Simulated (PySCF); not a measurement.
NMR shielding calculation, with input and output: C$_{2}$H$_{6}$S$_{2}$

System: C$_{2}$H$_{6}$S$_{2}$.
Method: GIAO PBE0/pcSseg-1 NMR shielding, non-relativistic, gas phase (PySCF 2.14.0).

The geometry comes from this level: PBE0-D3(BJ)/def2-SVP. Figures and captions count atoms from 1; the log counts them from 0 in places.

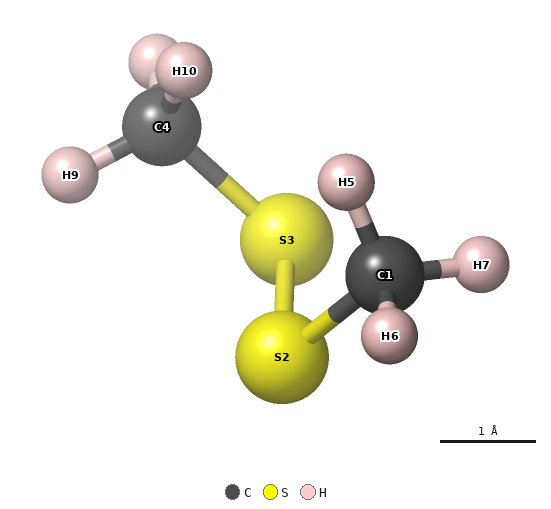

Figure 1. The structure as given in the input (ball-and-stick view, seen at a tilt; atoms are numbered from 1 in the order of the input). Bond lengths as drawn: C–H 1.10 Å, C–S 1.81 Å and S–S 2.06 Å.

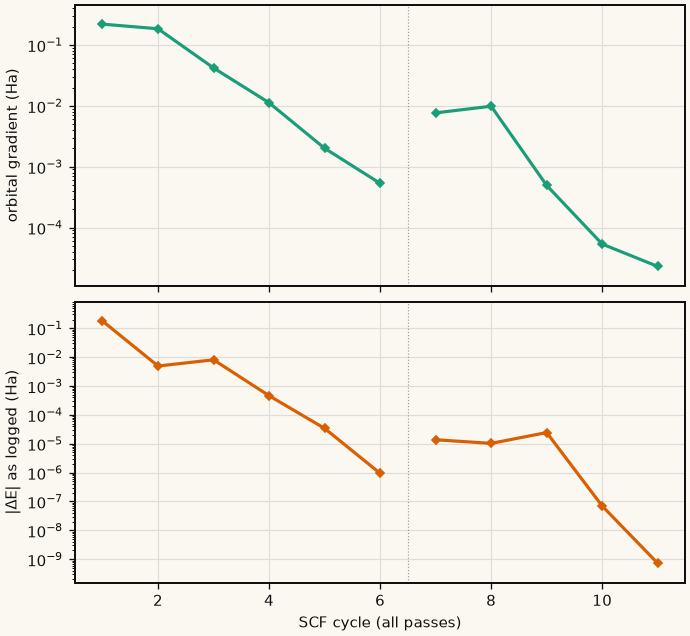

Figure 2. Convergence of the self-consistent field: orbital gradient and size of the energy change against the SCF cycle. The dotted line marks the change from a coarse to the final integration grid. The first 6 cycles use a coarse grid, the final grid takes over at cycle 7, and the field converges after 11 cycles in all.

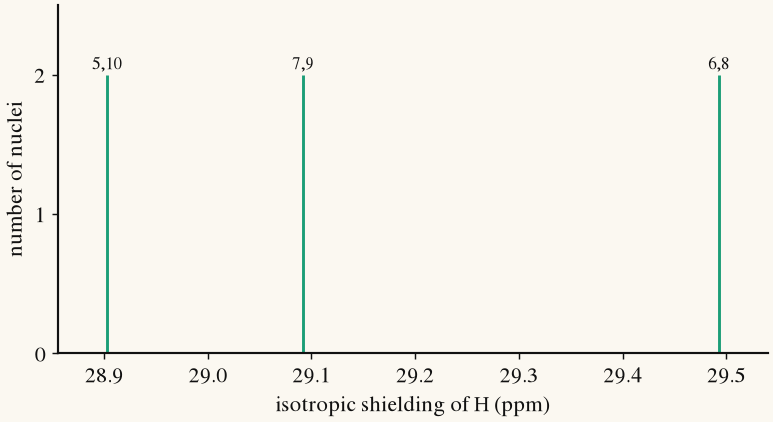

Figure 3. Isotropic shieldings of the hydrogen nuclei in this fixed geometry, labelled by atom number; shielding grows to the right, so chemical shift grows to the left. The least shielded is H5 (28.9 ppm), the most shielded H8 (29.5 ppm).

The input and output of the run follow.

**The input**
```
{"job": {"xc": "PBE0", "basis": "pcSseg-1", "kind": "nmr", "pop": false}, "charge": 0, "multiplicity": 1}
C      1.870856     0.007501     0.319925
S      0.733986    -0.873859     1.421826
S     -0.844462    -1.310163     0.176075
C     -1.859297     0.186458     0.294277
H      1.433763     0.948420    -0.042734
H      2.762644     0.239202     0.922654
H      2.162349    -0.626499    -0.528559
H     -2.748659     0.003366    -0.328145
H     -2.173842     0.364475     1.331518
H     -1.328456     1.065754    -0.096566
```

The first line tells a small driver script what to run in PySCF; the rest is the geometry in Å.

Launch command:
```bash
OMP_NUM_THREADS=1 python <driver script> task.json out
```

**Log**
```
coarse grid: 9144 points
cycle   1  E = -875.7420636023  dE =  1.784e-01  |g| = 2.198e-01  |ddm| = 2.834e+00
cycle   2  E = -875.7469834257  dE = -4.920e-03  |g| = 1.846e-01  |ddm| = 4.013e-01
cycle   3  E = -875.7550682405  dE = -8.085e-03  |g| = 4.195e-02  |ddm| = 1.519e-01
cycle   4  E = -875.7555295692  dE = -4.613e-04  |g| = 1.124e-02  |ddm| = 6.014e-02
cycle   5  E = -875.7555636493  dE = -3.408e-05  |g| = 2.009e-03  |ddm| = 1.863e-02
cycle   6  E = -875.7555645930  dE = -9.437e-07  |g| = 5.330e-04  |ddm| = 2.849e-03
final grid: 78144 points
cycle   7  E = -875.7835170844  dE = -1.373e-05  |g| = 7.661e-03  |ddm| = 1.983e-02
cycle   8  E = -875.7835068051  dE =  1.028e-05  |g| = 9.856e-03  |ddm| = 1.390e-02
cycle   9  E = -875.7835312139  dE = -2.441e-05  |g| = 4.925e-04  |ddm| = 8.446e-03
cycle  10  E = -875.7835312834  dE = -6.947e-08  |g| = 5.354e-05  |ddm| = 7.201e-04
cycle  11  E = -875.7835312841  dE = -7.212e-10  |g| = 2.300e-05  |ddm| = 1.154e-04
converged SCF energy = -875.7835312841

GIAO shielding tensors (ppm)
atom      isotropic    diamagn.    paramagn.     s11        s22        s33       span
  0 C      159.889     250.387     -90.498    131.846    162.759    185.061     53.215
  1 S      454.832    1055.333    -600.501    307.173    348.405    708.918    401.745
  2 S      455.065    1055.466    -600.401    307.705    348.239    709.252    401.547
  3 C      159.885     250.553     -90.667    131.810    162.762    185.084     53.274
  4 H       28.900      30.399      -1.499     23.699     28.039     34.964     11.265
  5 H       29.490      28.309       1.182     24.453     26.066     37.952     13.499
  6 H       29.089      29.180      -0.090     24.461     27.007     35.800     11.340
  7 H       29.495      28.644       0.851     24.456     26.068     37.961     13.504
  8 H       29.094      28.857       0.237     24.470     27.010     35.804     11.334
  9 H       28.905      30.501      -1.596     23.702     28.046     34.966     11.264
```

**Key numbers**

```csv
quantity,value
outcome,converged
total energy,−875.783531 hartree
HOMO,−6.84 eV
LUMO,−0.33 eV
dipole moment,2.22 D
"isotropic shielding, C",159.9 ppm
"isotropic shielding, S",454.8 to 455.1 ppm
"isotropic shielding, H",28.9 to 29.5 ppm
hardware,"1 CPU thread, shared host"
wall time,5.8 s
peak memory,0.67 GiB
```

Hardware used: one thread of Arm Neoverse V1. The machine was shared with other jobs.
